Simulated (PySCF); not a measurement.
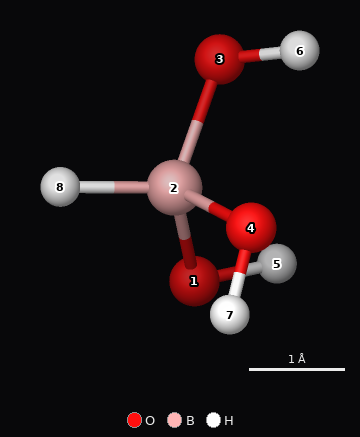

Fig. 1: The starting structure (ball-and-stick view, seen at an oblique angle; atoms are numbered from 1 in the order of the input).

# Geometry relaxation, with input and output: BH4O3 (charge −1)

BH4O3, charge −1, SMILES O[BH-](O)O, computed with PBE0-D3(BJ)/ma-def2-SVP geometry optimisation, gas phase (PySCF 2.14.0).

Log
```
step   0  E = -252.63263837  max force = 0.014454
step   1  E = -252.63364103  max force = 0.006061
step   2  E = -252.63414540  max force = 0.002149
step   3  E = -252.63421022  max force = 0.000841
step   4  E = -252.63424817  max force = 0.000423
step   5  E = -252.63436719  max force = 0.002460
step   6  E = -252.63439392  max force = 0.002522
step   7  E = -252.63440798  max force = 0.003125
step   8  E = -252.63447870  max force = 0.000504
step   9  E = -252.63447985  max force = 0.000212
optimisation converged
```

Trajectory as extended XYZ (Å, eV, eV/Å), 10 frames, from step=0 to step=9
```
8
Properties=species:S:1:pos:R:3:forces:R:3 step=0 energy=-6874.48424
O    -1.0897   -0.9235    0.0492    0.2488  -0.0385   0.3512
B     0.0490   -0.0887    0.5474   -0.2235   0.0860  -0.7433
O    -0.2946    1.3502    0.5559   -0.0358  -0.2896   0.0536
O     1.2253   -0.2405   -0.3871   -0.1989   0.3678   0.2327
H    -1.4606   -0.4528   -0.6979   -0.0725   0.1383  -0.1948
H     0.1404    1.7104   -0.2165    0.1755   0.1513  -0.1914
H     1.3697   -1.1804   -0.4830   -0.0219  -0.1898  -0.0636
H     0.3115   -0.4861    1.6748    0.1283  -0.2254   0.5557
8
Properties=species:S:1:pos:R:3:forces:R:3 step=1 energy=-6874.51153
O    -0.2890   -1.3716   -0.2235   -0.0856  -0.0010  -0.0999
B    -0.0828   -0.1152    0.5271    0.2935   0.0433   0.3116
O    -1.0789    0.9058    0.1629   -0.0186  -0.0026  -0.0379
O     1.2469    0.4914    0.1752    0.0195  -0.2093  -0.1191
H    -0.7060   -1.1029   -1.0491    0.0163  -0.0221  -0.0001
H    -0.5477    1.5760   -0.2814   -0.0986  -0.0141   0.0754
H     1.7967   -0.2709   -0.0279    0.0565   0.1056  -0.0062
H    -0.0831   -0.4256    1.7584   -0.1831   0.1002  -0.1238
8
Properties=species:S:1:pos:R:3:forces:R:3 step=2 energy=-6874.52525
O    -0.7123   -1.2489   -0.0633    0.0437   0.0500   0.0609
B    -0.0050   -0.0903    0.5383   -0.1105  -0.0539  -0.0683
O    -0.7817    1.1554    0.3581    0.0400  -0.0772  -0.0202
O     1.2974    0.1425   -0.1601    0.0167   0.0381   0.0017
H    -1.1441   -0.9003   -0.8491   -0.0255   0.0240  -0.0421
H    -0.2061    1.7224   -0.1621    0.0057   0.0296   0.0063
H     1.6459   -0.7256   -0.3733   -0.0117  -0.0139   0.0113
H     0.1625   -0.3689    1.7532    0.0416   0.0033   0.0504
8
Properties=species:S:1:pos:R:3:forces:R:3 step=3 energy=-6874.52702
O    -0.6910   -1.2647   -0.0644   -0.0084   0.0030   0.0121
B    -0.0096   -0.0938    0.5298   -0.0200   0.0051  -0.0432
O    -0.8096    1.1323    0.3271    0.0137  -0.0279  -0.0001
O     1.2971    0.1605   -0.1588   -0.0196   0.0228   0.0137
H    -1.1346   -0.9248   -0.8484   -0.0029   0.0075  -0.0140
H    -0.2212    1.7318   -0.1392    0.0052   0.0176   0.0029
H     1.6650   -0.7030   -0.3564    0.0036  -0.0208   0.0053
H     0.1608   -0.3529    1.7510    0.0284  -0.0072   0.0234
8
Properties=species:S:1:pos:R:3:forces:R:3 step=4 energy=-6874.52805
O    -0.7022   -1.2689   -0.0513   -0.0117  -0.0019  -0.0074
B    -0.0099   -0.0951    0.5180    0.0005   0.0161   0.0012
O    -0.8167    1.1250    0.3118    0.0031  -0.0028   0.0059
O     1.2877    0.1568   -0.1878   -0.0218   0.0021  -0.0129
H    -1.1455   -0.9361   -0.8392    0.0057  -0.0041  -0.0006
H    -0.2174    1.7510   -0.1026    0.0050   0.0106   0.0030
H     1.6732   -0.7067   -0.3493    0.0122  -0.0077   0.0082
H     0.1871   -0.3409    1.7408    0.0070  -0.0123   0.0027
8
Properties=species:S:1:pos:R:3:forces:R:3 step=5 energy=-6874.53129
O    -0.8229   -1.2385    0.0334   -0.0508  -0.0512  -0.0997
B    -0.0062   -0.1018    0.4681    0.1146   0.1265   0.0982
O    -0.7760    1.1448    0.2988   -0.0507   0.0353   0.0472
O     1.2222    0.0757   -0.3723   -0.0101  -0.0654  -0.0484
H    -1.2496   -0.9312   -0.7754    0.0087  -0.0465   0.0403
H    -0.1363    1.8247    0.0757    0.0251  -0.0061  -0.0094
H     1.6823   -0.7663   -0.3611    0.0261   0.0134   0.0189
H     0.3403   -0.3235    1.6713   -0.0630  -0.0061  -0.0471
8
Properties=species:S:1:pos:R:3:forces:R:3 step=6 energy=-6874.53201
O    -0.9227   -1.1834    0.0816   -0.0406  -0.0149  -0.1010
B    -0.0032   -0.1021    0.4485    0.1297   0.0469   0.1087
O    -0.6987    1.1889    0.3248   -0.0726   0.0982   0.0369
O     1.1777   -0.0085   -0.4695    0.0086  -0.0604  -0.0450
H    -1.3502   -0.8763   -0.7272    0.0162  -0.0422   0.0593
H    -0.0243    1.8439    0.1298    0.0174  -0.0387  -0.0089
H     1.6603   -0.8328   -0.3775    0.0132   0.0134   0.0026
H     0.4127   -0.3464    1.6276   -0.0720  -0.0023  -0.0526
8
Properties=species:S:1:pos:R:3:forces:R:3 step=7 energy=-6874.53240
O    -0.9814   -1.1254    0.0769    0.0280   0.0656   0.0640
B     0.0041   -0.0961    0.4635   -0.0496  -0.1607  -0.0010
O    -0.6077    1.2406    0.3966    0.0126   0.0854  -0.0886
O     1.1693   -0.0618   -0.4780    0.0024   0.0176   0.0344
H    -1.4211   -0.7832   -0.7090    0.0284   0.0241   0.0055
H     0.0785    1.8209    0.0554   -0.0238  -0.0290   0.0315
H     1.6064   -0.9121   -0.3951   -0.0006   0.0206  -0.0248
H     0.4022   -0.3994    1.6288    0.0026  -0.0236  -0.0210
8
Properties=species:S:1:pos:R:3:forces:R:3 step=8 energy=-6874.53432
O    -0.9721   -1.1399    0.0984   -0.0069   0.0035  -0.0001
B     0.0027   -0.1000    0.4578   -0.0208   0.0111  -0.0022
O    -0.6330    1.2298    0.3726    0.0140  -0.0259  -0.0016
O     1.1584   -0.0497   -0.4958    0.0012  -0.0134   0.0150
H    -1.4105   -0.8137   -0.6948    0.0018   0.0084  -0.0064
H     0.0638    1.8276    0.0913    0.0032   0.0063  -0.0003
H     1.6209   -0.8860   -0.4113    0.0013   0.0065  -0.0031
H     0.4212   -0.3845    1.6203    0.0063   0.0035  -0.0014
8
Properties=species:S:1:pos:R:3:forces:R:3 step=9 energy=-6874.53435
O    -0.9805   -1.1356    0.1037   -0.0071  -0.0002  -0.0109
B     0.0016   -0.1009    0.4557    0.0052  -0.0004   0.0026
O    -0.6285    1.2300    0.3705    0.0022   0.0094   0.0029
O     1.1531   -0.0569   -0.5037    0.0031  -0.0073   0.0052
H    -1.4158   -0.8089   -0.6914   -0.0009   0.0001   0.0001
H     0.0714    1.8288    0.0990    0.0010  -0.0019   0.0001
H     1.6220   -0.8888   -0.4116   -0.0007   0.0002   0.0010
H     0.4280   -0.3844    1.6160   -0.0029   0.0002  -0.0009
```

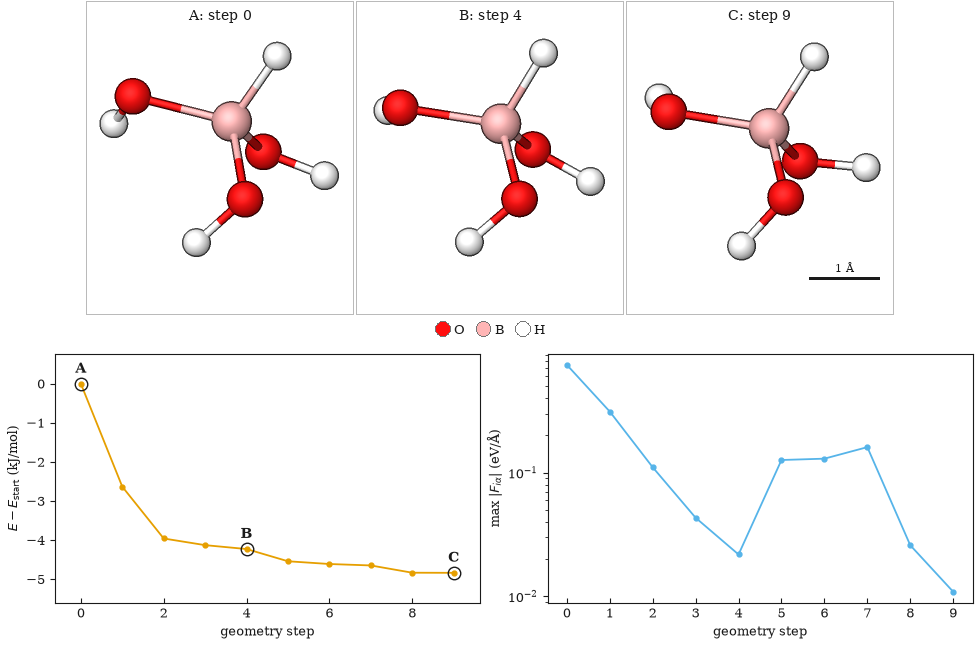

Fig. 2: Frames of the relaxation (ball-and-stick view, seen at a tilt) above the curves, on which the letters mark them (steps are counted from 0).

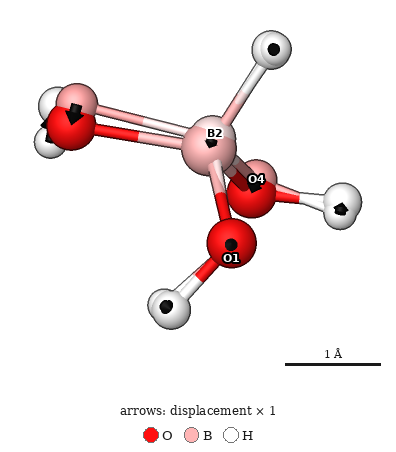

Fig. 3: Start (faint) and end (solid) with the displacements as black arrows, at true length (ball-and-stick view, seen at a tilt). The two geometries are laid on each other by the best rigid fit. The largest move after the best rigid fit is that of H6, 0.39 Å. Largest moves by element: H 0.39 Å, O 0.23 Å, B 0.11 Å. Among the contacts that change: B2–H8 1.224 → 1.268 Å, O1–B2 1.497 → 1.469 Å, B2–O4 1.510 → 1.499 Å, O1–H5 0.958 → 0.963 Å. Among the angles that change: O1–B2–O4 109.3° → 112.4°, O3–B2–H8 111.1° → 113.5°, O4–B2–H8 111.7° → 109.5°. The energy falls by 4.83 kJ/mol in 9 geometry steps. Largest force component: 0.74 eV/Å at the start, 0.011 eV/Å at the end. (Atoms are counted from 1 in the order of the input.)

This output came from the following input.

The input
```
{"job": {"xc": "PBE0", "basis": "ma-def2-SVP", "d3": "d3bj", "grid": 1, "kind": "geom"}, "charge": -1, "multiplicity": 1}
O     -1.089739    -0.923510     0.049235
B      0.048985    -0.088669     0.547412
O     -0.294604     1.350221     0.555880
O      1.225334    -0.240515    -0.387151
H     -1.460603    -0.452808    -0.697923
H      0.140363     1.710389    -0.216533
H      1.369676    -1.180399    -0.482992
H      0.311455    -0.486099     1.674821
```

The first line tells a small driver script what to run in PySCF; the rest is the geometry in Å.

Launched with:
```bash
OMP_NUM_THREADS=1 python <driver script> task.json out
```

Results in brief

```csv
quantity,value
outcome,converged
total energy,−252.634480 hartree
point group,C1
hardware,"1 CPU thread, shared host"
wall time,18 s
peak memory,0.4 GiB
```

Hardware used: one thread of Arm Neoverse V1. The machine was shared with other jobs.
